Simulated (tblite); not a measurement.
**Run report: C3H5NSi (charge +1), property calculation**

- system: C3H5NSi, charge +1, multiplicity 2
- method: GFN2-xTB, R-SCC, ALPB solvent thf (tblite 0.8.0)

The geometry is that of the parent species in another charge or spin state. The geometry comes from this level: GFN2-xTB.

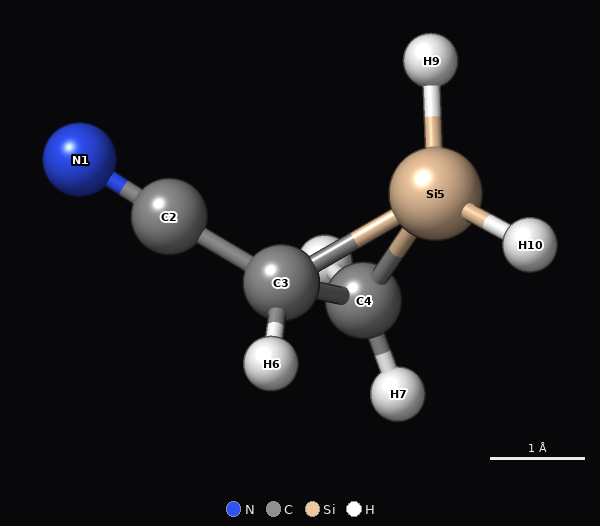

**Figure 1.** The structure (ball-and-stick view, seen at a tilt; atoms are numbered from 1 in the order of the input).

Key numbers

| quantity | value |
| --- | --- |
| outcome | converged |
| total energy | −13.124587 hartree |
| basis functions | 30 |
| largest force | 2.781 eV/Å |
| hardware | 1 thread of Intel Xeon @ 3.00GHz (Skylake/Cascade Lake), 64 GiB of memory available, shared host |
| peak memory | 0.11 GiB |

Settings chosen away from the usual ones: etemp; solvent; solvent_model. The record of the run, not the program, notes: no spin polarisation.

The input (script.py)
```python
import json
import numpy as np
from tblite.interface import Calculator
from rdkit import Chem

mol = Chem.MolFromMolFile("molecule.sdf", removeHs=False, sanitize=False)
symbols = [a.GetSymbol() for a in mol.GetAtoms()]
numbers = np.array([a.GetAtomicNum() for a in mol.GetAtoms()])
positions = mol.GetConformer().GetPositions() / 0.52917721

calculator = Calculator("GFN2-xTB", numbers, positions, charge=1, uhf=1)
calculator.set("verbosity", 0)
calculator.set("temperature", 50 * 3.166811563e-6)  # kB T in hartree
calculator.add("alpb-solvation", "thf")
calculator.add("bond-orders")
calculator.add("molecular-multipoles")
wfn = calculator.singlepoint()

thr = 0.1
print(f"E(total): {wfn.get('energy') * 27.211386:.8f} eV")
eps = np.atleast_2d(wfn.get("orbital-energies")) * 27.211386
occ = np.atleast_2d(wfn.get("orbital-occupations"))
filled = occ.sum(axis=0) if eps.shape[0] == 1 else occ[0]
homo = np.nonzero(filled > 0.5)[0].max()
print("  MO   occupation   energy/eV")
for i in range(max(0, homo - 4), min(eps.shape[1], homo + 5)):
    print(f"{i + 1:4d} {filled[i]:10.4f} {eps[0, i]:12.4f}")
mu = wfn.get("dipole") * 2.541746
print(f"dipole: {np.linalg.norm(mu):.4f} D, components " + " ".join(f"{c:.4f}" for c in mu))
q = wfn.get("charges")
print("atom     charge    atomic energy/Eh")
for i, (s, e) in enumerate(zip(symbols, wfn.get("energies"))):
    print(f"{s:<2}{i + 1:<3} {q[i]:9.4f} {e:14.6f}")
bo = wfn.get("bond-orders")
bo = bo[..., 0] if bo.ndim == 3 else bo
print("Bond orders above {}:".format(thr))
for i in range(len(symbols)):
    for k in range(i):
        if bo[i, k] > thr:
            print(f"  {symbols[k]}{k + 1}-{symbols[i]}{i + 1}  {bo[i, k]:.3f}")
print("traceless quadrupole (xx xy yy xz yz zz, e bohr^2):", np.round(wfn.get("quadrupole"), 4))
out = {k: np.asarray(wfn.get(k)).tolist() for k in ("energy", "gradient", "charges", "dipole", "orbital-energies", "orbital-occupations", "bond-orders", "energies", "quadrupole")}
out.update(symbols=symbols, positions=(positions * 0.529177210903).tolist())
json.dump(out, open("results.json", "w"))
```

File molecule.sdf
```

     RDKit          3D

 10 10  0  0  0  0  0  0  0  0999 V2000
   -2.4493   -1.2093    0.7612 N   0  0  0  0  0  0  0  0  0  0  0  0
   -1.3570   -0.8594    0.7096 C   0  0  0  0  0  0  0  0  0  0  0  0
   -0.0327   -0.3928    0.6292 C   0  0  1  0  0  0  0  0  0  0  0  0
    0.6542   -0.4532   -0.7530 C   0  0  0  0  0  0  0  0  0  0  0  0
    0.3128    1.3036   -0.1867 Si  0  0  0  0  0  4  0  0  0  0  0  0
    0.5708   -0.7003    1.4760 H   0  0  0  0  0  0  0  0  0  0  0  0
    1.6556   -0.8621   -0.7449 H   0  0  0  0  0  0  0  0  0  0  0  0
    0.0536   -0.8913   -1.5394 H   0  0  0  0  0  0  0  0  0  0  0  0
   -0.8153    2.0122   -0.7541 H   0  0  0  0  0  0  0  0  0  0  0  0
    1.4072    2.0527    0.4022 H   0  0  0  0  0  0  0  0  0  0  0  0
  2  1  3  0
  3  2  1  0
  4  3  1  0
  5  4  1  0
  5  3  1  0
  3  6  1  1
  7  4  1  0
  8  4  1  0
  9  5  1  0
 10  5  1  0
M  END
$$$$
```

Command:
```bash
python script.py
```

Log
```
E(total): -357.13820056 eV
  MO   occupation   energy/eV
   9     2.0000     -14.5060
  10     2.0000     -14.1294
  11     2.0000     -13.8403
  12     2.0000     -13.1536
  13     1.0000     -12.5805
  14     0.0000      -8.6296
  15     0.0000      -7.8110
  16     0.0000      -7.4270
  17     0.0000      -7.1293
dipole: 5.8414 D, components 4.2839 3.8685 -0.8971
atom     charge    atomic energy/Eh
N 1     -0.1619      -2.906381
C 2      0.1243      -2.114771
C 3     -0.0549      -2.133943
C 4     -0.1415      -2.135891
Si5      0.5778      -1.616529
H 6      0.1734      -0.439156
H 7      0.1785      -0.437936
H 8      0.1665      -0.444288
H 9      0.0698      -0.448261
H 10     0.0681      -0.447430
Bond orders above 0.1:
  C2-C3  0.574
  C3-Si5  0.882
  C3-H7  0.201
  C2-H8  0.201
traceless quadrupole (xx xy yy xz yz zz, e bohr^2): [-7.4804 -7.9557  5.4866  5.7476  1.0612  1.9938]
```

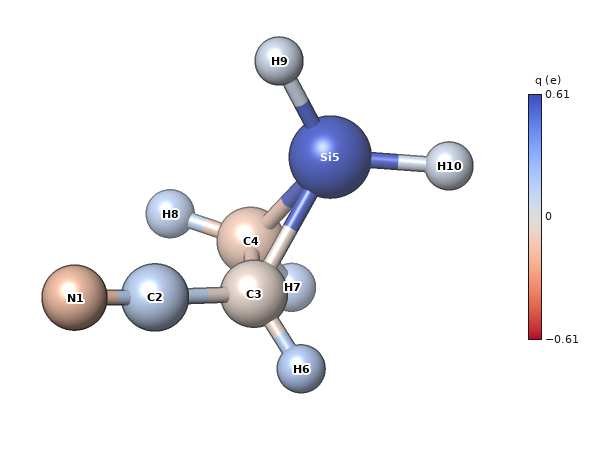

**Figure 2.** Mulliken charges, as the colour of each atom (ball-and-stick view, seen at a tilt; atoms are numbered from 1 in the order of the input). By element: N −0.16, C −0.14 to +0.12, Si +0.58 and H +0.07 to +0.18 e.

Timing: the tblite run behind this (10 atoms in its input) took 0.2 s of wall time on one thread of Intel Xeon Platinum 8275CL (Skylake/Cascade Lake). The machine was shared with other jobs.
